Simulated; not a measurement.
# States layer by layer in 2H-NbTe₂ monolayer

The density of states of 2H-NbTe₂ monolayer, projected onto the atoms of each layer (PBE-D3(BJ), 12 × 12 k-points in the plane). Symbols along the top name the layers, the dashed line is the Fermi level. The brightest or darkest 1 % of values share one colour.

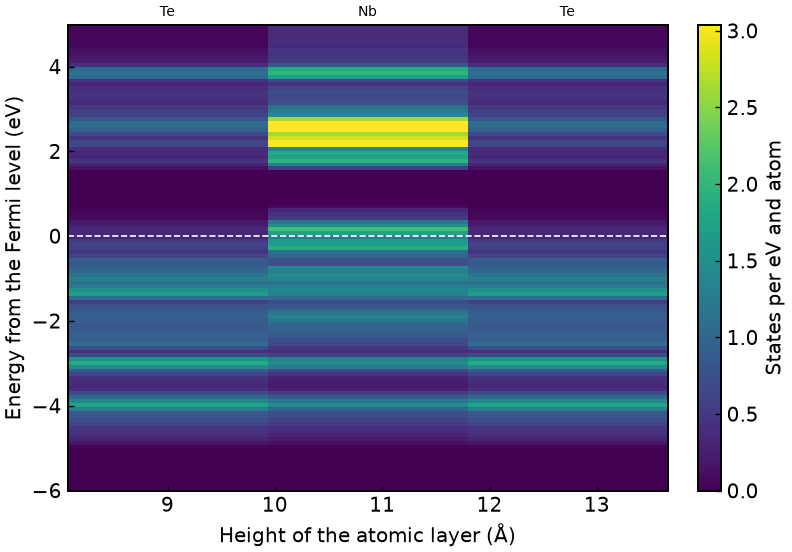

Within 1 eV of the Fermi level the Nb layer at 10.9 Å has the most states, 1.00 per eV and atom, and the Te layers at 9.0 and 12.7 Å the fewest, 0.42. Spin–orbit coupling is left out. The sheet is a model: the run doesn't tell whether it can be made.

Unless a measurement is named, the values are calculated.

Measured cost: 41 s on 2 threads of Arm Neoverse V1, shared host (SCF, bands and DOS, PBE-D3(BJ), spin-polarised, NbTe2, 3 atoms, k-mesh 12×12×1, cutoff 420 eV).
